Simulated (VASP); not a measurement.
Single-point calculation of C₁₉H₄ (part 1 of 2)

The run: single-point calculation of C₁₉H₄ (slab, 23 atoms in the cell). Method and program: Kohn-Sham DFT of a periodic cell, PBE with D3(BJ), VASP PAW PBE potentials, recommended, no spin polarisation (VASP 6.6.1).

It belongs to a series of runs on one base structure; here: end point A relaxed.

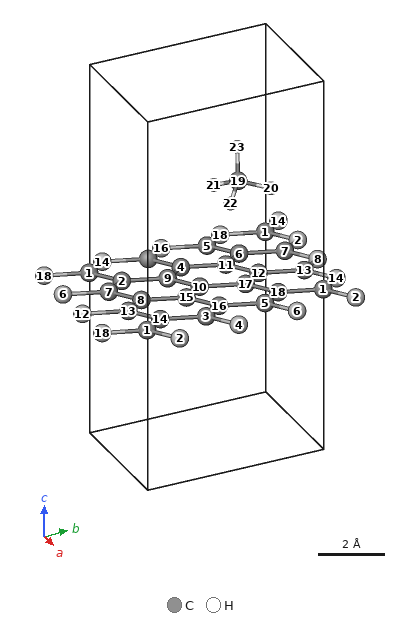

Figure 1. The structure (ball-and-stick view of the cell of the calculation, with the vacuum cut short, seen slightly off an axis; neighbours outside the cell are drawn fainter; atoms are numbered from 1 in the order of the input). Near neighbours in the crystal (not all of them lie inside the picture): C has 3 C at 1.41 to 1.43 Å; C has 4 H at 1.10 Å; H has 1 C at 1.10 Å.

INCAR
```
SYSTEM = H4C19
PREC = Accurate
ENCUT = 520
EDIFF = 1E-7
ISMEAR = 0
SIGMA = 0.02
LREAL = Auto
LASPH = .TRUE.
NELM = 100
ALGO = Fast
ISIF = 2
LWAVE = .FALSE.
LCHARG = .FALSE.
GGA = PE
IVDW = 12
NBANDS = 57
```

KPOINTS
```
Automatic mesh
0
G
  2 2 1
  0 0 0
```

POSCAR
```
H4C19
1.0
    7.3980000000      0.0000000000      0.0000000000
   -3.6990000000      6.4068560000      0.0000000000
    0.0000000000      0.0000000000     13.0000000000
C H
19 4
Direct
    0.0021873109     -0.0040569946      0.0522950774
    0.2257047327      0.1077109101      0.0524655319
    0.0021521589      0.3312624532      0.0525087406
    0.2257210963      0.4430465462      0.0524925752
    0.0041658752      0.6646471747      0.0520253788
    0.2237291373      0.7744044169      0.0524267491
    0.3354927312     -0.0020756779      0.0524931512
    0.5590486066      0.1097055415      0.0524337442
    0.3374918643      0.3312657583      0.0523056597
    0.5570285997      0.4410393885      0.0517612241
    0.3355243781      0.6626206092      0.0524562591
    0.5590379019      0.7743773474      0.0521747160
    0.6708116053     -0.0020752517      0.0524567643
    0.8903867881      0.1077276536      0.0524921925
    0.6688058934      0.3292689531      0.0520423642
    0.8923615531      0.4410535106      0.0521342185
    0.6688118438      0.6646096372      0.0516339899
    0.8924123758      0.7764085605      0.0517476357
    0.7350901447      0.6006183905      0.3152870361
    0.8060960010      0.7640174915      0.2912277673
    0.5714323048      0.5160421282      0.2909521847
    0.8187622110      0.5299601797      0.2792112297
    0.7440733861      0.5924638733      0.3991299098
```

Run on 1 thread of Intel Xeon (Granite Rapids), 96 GiB of memory available, shared host.

Launch command:
```bash
cat potpaw_PBE.64/C/POTCAR potpaw_PBE.64/H/POTCAR > POTCAR
mpirun -np 1 vasp_std > vasp.out
```

OSZICAR
```
N       E                     dE             d eps       ncg     rms          rms(c)
DAV:   1     0.632225864954E+03    0.63223E+03   -0.31630E+04   456   0.111E+03
DAV:   2    -0.102122085425E+03   -0.73435E+03   -0.70154E+03   687   0.268E+02
DAV:   3    -0.201587884562E+03   -0.99466E+02   -0.98898E+02   567   0.103E+02
DAV:   4    -0.204427035873E+03   -0.28392E+01   -0.28320E+01   600   0.211E+01
DAV:   5    -0.204513053983E+03   -0.86018E-01   -0.85925E-01   680   0.317E+00    0.209E+01
RMM:   6    -0.193245172245E+03    0.11268E+02   -0.12112E+01   509   0.106E+01    0.118E+01
RMM:   7    -0.189779041686E+03    0.34661E+01   -0.14530E+01   527   0.127E+01    0.389E+00
RMM:   8    -0.189674947816E+03    0.10409E+00   -0.13715E+00   545   0.429E+00    0.108E+00
RMM:   9    -0.189646585730E+03    0.28362E-01   -0.26828E-01   573   0.194E+00    0.569E-01
RMM:  10    -0.189639114891E+03    0.74708E-02   -0.77475E-02   565   0.916E-01    0.313E-01
RMM:  11    -0.189637684768E+03    0.14301E-02   -0.45247E-02   601   0.550E-01    0.279E-01
RMM:  12    -0.189636703982E+03    0.98079E-03   -0.92426E-03   557   0.289E-01    0.147E-01
RMM:  13    -0.189633868523E+03    0.28355E-02   -0.16019E-02   575   0.261E-01    0.120E-01
RMM:  14    -0.189638228436E+03   -0.43599E-02   -0.25993E-03   595   0.142E-01    0.434E-02
RMM:  15    -0.189641601423E+03   -0.33730E-02   -0.29662E-03   578   0.105E-01    0.712E-02
RMM:  16    -0.189641740160E+03   -0.13874E-03   -0.17172E-04   603   0.350E-02    0.527E-02
RMM:  17    -0.189642393662E+03   -0.65350E-03   -0.89090E-04   588   0.448E-02    0.231E-02
RMM:  18    -0.189642452459E+03   -0.58797E-04   -0.37453E-05   573   0.170E-02    0.166E-02
RMM:  19    -0.189642459514E+03   -0.70551E-05   -0.68021E-05   596   0.134E-02    0.584E-03
RMM:  20    -0.189642481031E+03   -0.21517E-04   -0.48831E-06   496   0.550E-03    0.380E-03
RMM:  21    -0.189642483353E+03   -0.23225E-05   -0.14348E-06   470   0.266E-03    0.218E-03
RMM:  22    -0.189642486525E+03   -0.31720E-05   -0.34146E-06   478   0.287E-03    0.211E-03
RMM:  23    -0.189642486715E+03   -0.18957E-06   -0.25917E-07   385   0.108E-03    0.107E-03
RMM:  24    -0.189642487053E+03   -0.33827E-06   -0.51777E-07   342   0.110E-03    0.604E-04
RMM:  25    -0.189642487085E+03   -0.31435E-07   -0.70801E-08   312   0.556E-04
   1 F= -.19142639E+03 E0= -.19142639E+03  d E =-.289650E-14
```

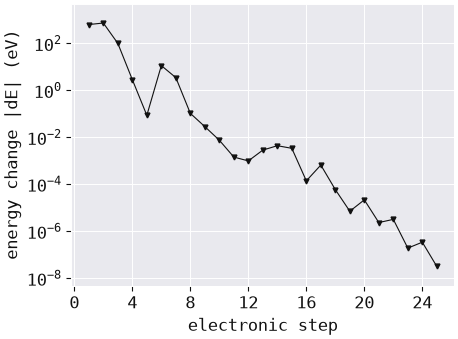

Figure 2. Convergence of the self-consistent field: energy change |dE| against the electronic step. It takes 25 electronic steps. The density is held fixed in the first few steps, and dE rises again when its update begins.

Parts of OUTCAR
```
SYSTEM = H4C19
   PREC = Accurate
   ENCUT = 520
   EDIFF = 1E-7
   ISMEAR = 0
   LREAL = Auto
   LASPH = .TRUE.
   NELM = 100
   ISIF = 2
   GGA = PE
   IVDW = 12
 IVDW          = 12
 VDW_S6        =  1.00000000  s6, scaling of the dipole-dipole dispersion
 VDW_S8        =  0.78750002  s8, scaling of the dipole-quadrupole dispersion
 VDW_A1        =  0.42890000  a1, scaling of the critical radii
 VDW_A2        =  4.44070005  a2, offset of the critical radii
 VDW_RADIUS    = 50.20216178  two-body interaction cutoff (in Angstroms)
 VDW_CNRADIUS  = 21.16708996  CN, coordination number cutoff (in Angstroms)

 ion  position               nearest neighbor table
   1  0.002  0.996  0.052-  18 1.41   2 1.43  14 1.43
   2  0.226  0.108  0.052-   7 1.41   1 1.43   9 1.43
   3  0.002  0.331  0.053-  16 1.41  14 1.43   4 1.43
   4  0.226  0.443  0.052-  11 1.41   9 1.43   3 1.43
   5  0.004  0.665  0.052-   6 1.41  18 1.43  16 1.43
   6  0.224  0.774  0.052-   5 1.41   7 1.43  11 1.43
   7  0.335  0.998  0.052-   2 1.41   6 1.43   8 1.43
   8  0.559  0.110  0.052-  15 1.41  13 1.43   7 1.43
   9  0.337  0.331  0.052-  10 1.41   4 1.43   2 1.43
  10  0.557  0.441  0.052-   9 1.41  15 1.43  17 1.43
  11  0.336  0.663  0.052-   4 1.41  12 1.43   6 1.43
  12  0.559  0.774  0.052-  17 1.41  11 1.43  13 1.43
  13  0.671  0.998  0.052-  14 1.41   8 1.43  12 1.43
  14  0.890  0.108  0.052-  13 1.41   3 1.43   1 1.43
  15  0.669  0.329  0.052-   8 1.41  10 1.43  16 1.43
  16  0.892  0.441  0.052-   3 1.41  15 1.43   5 1.43
  17  0.669  0.665  0.052-  12 1.41  10 1.43  18 1.43
  18  0.892  0.776  0.052-   1 1.41   5 1.43  17 1.43
  19  0.735  0.601  0.315-  21 1.10  22 1.10  20 1.10  23 1.10
  20  0.806  0.764  0.291-  19 1.10
  21  0.571  0.516  0.291-  19 1.10
  22  0.819  0.530  0.279-  19 1.10
  23  0.744  0.592  0.399-  19 1.10

  LATTYP: Found a hexagonal cell.
 ALAT       =     7.3980000000
 C/A-ratio  =     1.7572316842

  Lattice vectors:

 A1 = (   7.3980000000,   0.0000000000,   0.0000000000)
 A2 = (  -3.6990000000,   6.4068560000,   0.0000000000)
 A3 = (   0.0000000000,   0.0000000000,  13.0000000000)

Analysis of symmetry for initial positions (statically):
=====================================================================
 Subroutine PRICEL returns:
 Original cell was already a primitive cell.

 Routine SETGRP: Setting up the symmetry group for a
 hexagonal supercell.

 Subroutine GETGRP returns: Found  1 space group operations
 (whereof  1 operations were pure point group operations)
 out of a pool of 24 trial point group operations.

The static configuration has the point symmetry C_1 .

Analysis of symmetry for dynamics (positions and initial velocities):
=====================================================================
 Subroutine PRICEL returns:
 Original cell was already a primitive cell.

 Routine SETGRP: Setting up the symmetry group for a
 hexagonal supercell.

 Subroutine GETGRP returns: Found  1 space group operations
 (whereof  1 operations were pure point group operations)
 out of a pool of 24 trial point group operations.

The dynamic configuration has the point symmetry C_1 .

 Subroutine INISYM returns: Found  1 space group operations
 (whereof  1 operations are pure point group operations),
 and found     1 'primitive' translations

----------------------------------------------------------------------------------------

                                     Primitive cell

  volume of cell :     616.1730

  direct lattice vectors                    reciprocal lattice vectors
     7.398000000  0.000000000  0.000000000     0.135171668  0.078041398  0.000000000
    -3.699000000  6.406856000  0.000000000     0.000000000  0.156082796  0.000000000
     0.000000000  0.000000000 13.000000000     0.000000000  0.000000000  0.076923077

  length of vectors
     7.398000000  7.398000054 13.000000000     0.156082797  0.156082796  0.076923077

  position of ions in fractional coordinates (direct lattice)
     0.002187311  0.995943005  0.052295077
     0.225704733  0.107710910  0.052465532
     0.002152159  0.331262453  0.052508741
     0.225721096  0.443046546  0.052492575
     0.004165875  0.664647175  0.052025379
     0.223729137  0.774404417  0.052426749
     0.335492731  0.997924322  0.052493151
     0.559048607  0.109705541  0.052433744
     0.337491864  0.331265758  0.052305660
     0.557028600  0.441039389  0.051761224
     0.335524378  0.662620609  0.052456259
     0.559037902  0.774377347  0.052174716
     0.670811605  0.997924748  0.052456764
     0.890386788  0.107727654  0.052492192
     0.668805893  0.329268953  0.052042364
     0.892361553  0.441053511  0.052134219
     0.668811844  0.664609637  0.051633990
     0.892412376  0.776408561  0.051747636
     0.735090145  0.600618391  0.315287036
     0.806096001  0.764017491  0.291227767
     0.571432305  0.516042128  0.290952185
     0.818762211  0.529960180  0.279211230
     0.744073386  0.592463873  0.399129910

  ion indices of the primitive-cell ions
   primitive index   ion index
                 1           1
                 2           2
                 3           3
                 4           4
                 5           5
                 6           6
                 7           7
                 8           8
                 9           9
                10          10
                11          11
                12          12
                13          13
                14          14
                15          15
                16          16
                17          17
                18          18
                19          19
                20          20
                21          21
                22          22
                23          23

----------------------------------------------------------------------------------------

 KPOINTS: Automatic mesh

Automatic generation of k-mesh.
 Grid dimensions read from file:
 generate k-points for:    2    2    1

 Generating k-lattice:

  Cartesian coordinates                     Fractional coordinates (reciprocal lattice)
     0.067585834  0.039020699  0.000000000     0.500000000 -0.000000000  0.000000000
     0.000000000  0.078041398  0.000000000     0.000000000  0.500000000  0.000000000
     0.000000000  0.000000000  0.076923077     0.000000000  0.000000000  1.000000000

  Length of vectors
     0.078041399  0.078041398  0.076923077

  Shift w.r.t. Gamma in fractional coordinates (k-lattice)
     0.000000000  0.000000000  0.000000000

 Subroutine IBZKPT returns following result:
 ===========================================

 Found      4 irreducible k-points:

 Following reciprocal coordinates:
            Coordinates               Weight
  0.000000  0.000000  0.000000      1.000000
  0.500000  0.000000  0.000000      1.000000
  0.000000  0.500000  0.000000      1.000000
  0.500000  0.500000  0.000000      1.000000
   k-points           NKPTS =      4   k-points in BZ     NKDIM =      4   number of bands    NBANDS=     57
   number of dos      NEDOS =    301   number of ions     NIONS =     23
   total plane-waves  NPLWV = 307328
   dimension x,y,z NGX =    56 NGY =   56 NGZ =   98
   dimension x,y,z NGXF=   112 NGYF=  112 NGZF=  196
   ions per type =              19   4
   NGX,Y,Z   is equivalent  to a cutoff of  12.58, 12.58, 12.53 a.u.
   NGXF,Y,Z  is equivalent  to a cutoff of  25.17, 25.17, 25.06 a.u.
 SYSTEM =  H4C19
   PREC   = accura    normal or accurate (medium, high low for compatibility)
   ISTART =      0    job   : 0-new  1-cont  2-samecut
   ICHARG =      2    charge: 1-file 2-atom 10-const
   ISPIN  =      1    spin polarized calculation?
   LNONCOLLINEAR =      F non collinear calculations
   LSORBIT =      F    spin-orbit coupling
   LASPH  =      T    aspherical Exc in radial PAW
   ENCUT  =  520.0 eV  38.22 Ry    6.18 a.u.  13.76 13.76 24.17*2*pi/ulx,y,z
   NELM   =    100;   NELMIN=  2; NELMDL= -5     # of ELM steps
   EDIFF  = 0.1E-06   stopping-criterion for ELM
   LREAL  =      T    real-space projection
   EDIFFG = 0.1E-05   stopping-criterion for IOM
   NSW    =      0    number of steps for IOM
   IBRION =     -1    ionic relax: 0-MD 1-quasi-New 2-CG
   NFREE  =      0    steps in history (QN), initial steepest desc. (CG)
   ISIF   =      2    stress and relaxation
   ISYM   =      2    0-nonsym 1-usesym 2-fastsym
   POTIM  = 0.5000    time-step for ionic-motion
   TEBEG  =    0.0;   TEEND  =   0.0 temperature during run
   PSTRESS=    0.0 pullay stress
   NELECT =      80.0000    total number of electrons
   NUPDOWN=      -1.0000    fix difference up-down
   EMIN   =  10.00;   EMAX   =-10.00  energy-range for DOS
   EFERMI =   0.00;   METHOD = LEGACY
   ISMEAR =     0;   SIGMA  =   0.02  broadening in eV -4-tet -1-fermi 0-gaus
   EFERMI_NEDOS =   21; number of points for ismear=-14 and -15
   IALGO  =     68    algorithm
   IMIX   =      4    mixing-type and parameters
     AMIX     =   0.40;   BMIX     =  1.00
     AMIX_MAG =   1.60;   BMIX_MAG =  1.00
  volume/ion in A,a.u.               =      26.79       180.79
  Fermi-wavevector in a.u.,A,eV,Ry     =   0.828967  1.566521  9.349739  0.687186
  Thomas-Fermi vector in A             =   1.941434
   LORBIT       =      0    0 simple, 1 ext, 2 COOP (PROOUT), +10 PAW based schemes
   GGA     = PE    functional components
   LHFCALC =     F    Hartree Fock is set to
   AEXX    =    0.0000 exact exchange contribution
   IVDW    =    12    specifies the selected vdW correction
   LEPSILON=     F    determine dielectric tensor
   LRPA    =     F    only Hartree local field effects (RPA)
 non-spin polarized calculation
 RMM-DIIS sequential band-by-band and
 Gauss-broadening in eV      SIGMA  =   0.02
  energy-cutoff  :      520.00
  volume of cell :      616.17
 maximum number of plane-waves:     16651
 NGX is ok and might be reduce to    56
   NGX = 27   NGY = 27   NGZ = 49

 number of electron      79.9999999 magnetization

 Free energy of the ion-electron system (eV)
  ---------------------------------------------------
  ext. energy  EPLUGINS =         0.00000000
  ---------------------------------------------------
  free energy    TOTEN  =      -189.64248708 eV

  energy without entropy =     -189.64248708  energy(sigma->0) =     -189.64248708

 E-fermi :  -1.7301     XC(G=0):  -3.9580     alpha+bet : -3.2697
```

Cost: the PBE+D3(BJ) single point behind this (23 atoms in its input) took 2.9 min (wall time) on one MPI rank of Intel Xeon 6975P-C (Granite Rapids). The machine was shared with other jobs, which can slow a run.
